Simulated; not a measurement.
## Electronic structure of C$_{2}$H$_{10}$AlNO in real space

The calculation's input:

```
crystal:
  periodic: [false, false, false]
  atoms:
    - { symbol: Al, position_ang: [-0.655257, 1.544374, 1.062146] }
    - { symbol: "N", position_ang: [-0.415032, -0.526204, -1.362961] }
    - { symbol: C, position_ang: [0.130907, -0.035093, -2.619619] }
    - { symbol: H, position_ang: [-0.158375, 2.801117, 0.210876] }
    - { symbol: H, position_ang: [-2.087279, 1.354334, 1.76826] }
    - { symbol: H, position_ang: [0.251214, -0.63051, -0.59965] }
    - { symbol: O, position_ang: [0.630073, 0.301767, 1.438277] }
    - { symbol: C, position_ang: [0.62792, -0.749793, 2.405409] }
    - { symbol: H, position_ang: [-1.06743, -1.295193, -1.434739] }
    - { symbol: H, position_ang: [-0.68253, 0.279129, -3.283466] }
    - { symbol: H, position_ang: [0.749269, 0.846953, -2.421972] }
    - { symbol: H, position_ang: [0.750358, -0.768176, -3.163298] }
    - { symbol: H, position_ang: [1.048085, -0.401241, 3.362082] }
    - { symbol: H, position_ang: [-0.383237, -1.149609, 2.600007] }
    - { symbol: H, position_ang: [1.261215, -1.571756, 2.038747] }
basis:
  gaussian: { orbitals: "6-31G" }
hamiltonian:
  xc: pbe0
  dispersion: d4
relax:
  f_tol: 0.03
  max_steps: 50
output:
  orbitals: {}
```

Launched as:

```sh
dft run input.yaml --threads 1 --pin off --max-ram 2048MiB --backend cpu --events-out ev --progress --plain --runs-dir out
```

The fields are those of the relaxed geometry.

Level of theory: RKS PBE0-D4/6-31G.

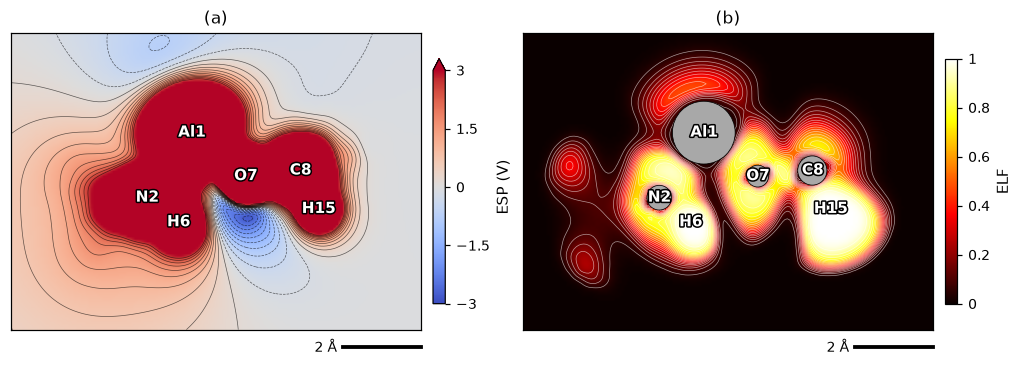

Figure 1. (a) molecular electrostatic potential; (b) ELF on the plane of atoms N2, Al1 and O7. Grey discs cover the atomic cores in the ELF map.

Q: Describe what can be read from this map.

A:
- Atoms in the plane: Al, N, H, O and C.
- C–O (1.42 Å): the ELF peaks at about 0.90 between the atoms; a shared but strongly polarised pair.
- Al–O (1.79 Å): the ELF peaks at about 0.85 in the valence shell of O, 0.6 Å from its nucleus, and is about 0.40 at the midpoint.
- Al–N (2.03 Å): the ELF peaks at about 0.95 in the valence shell of N, 0.7 Å from its nucleus, and is about 0.65 at the midpoint.
- N–H (1.03 Å): the ELF climbs to about 1 towards the hydrogen, as it does in any bond to H; a covalent bond by its length.
- C–H (1.10 Å): the ELF climbs to about 1 towards the hydrogen: an ordinary covalent bond to hydrogen.
- The ELF also peaks beside O7, away from the bonds: lone-pair regions.
- In this plane, outside the dense part of the molecule, the potential is most negative (−2.6 V) near O7.

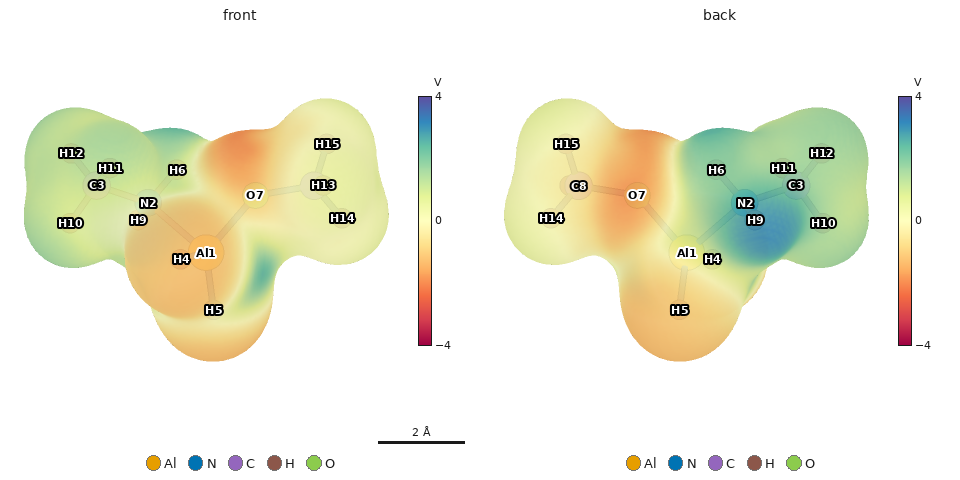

Figure 2. The molecular electrostatic potential painted on the density surface at 0.004 e/bohr³, seen from the front and from behind; the colour scale runs from red (negative) to blue (positive).

Q: Where is the surface potential most negative and most positive?

A: The most negative region (about −1.9 V) lies over O7, the most positive (about +3.1 V) over H9. O7 is a likely acceptor of a hydrogen bond.

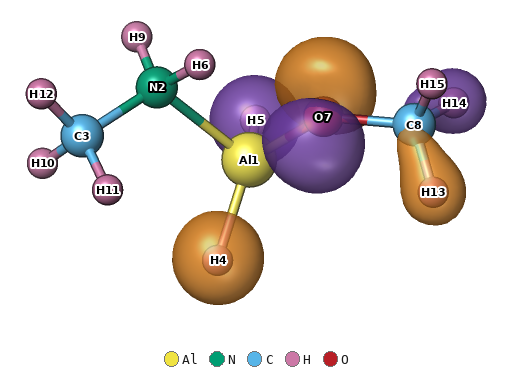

Figure 3. The HOMO at ±0.15 Å⁻³ᐟ² (orange and purple are the two phases), seen from one side.

Q: Describe this orbital and give its energy.

A: It lies mainly on O7 (about 50 %), H5 (about 10 %), H4 (about 10 %) and C8 (about 10 %). Its energy is −6.37 eV.

The PBE0-D4/6-31G relaxation behind this (15 atoms in its input) took 1.7 min on one thread of Arm Neoverse V2, with a peak memory of 0.17 GiB. The host was shared, so the time is rough. The program was a development build.
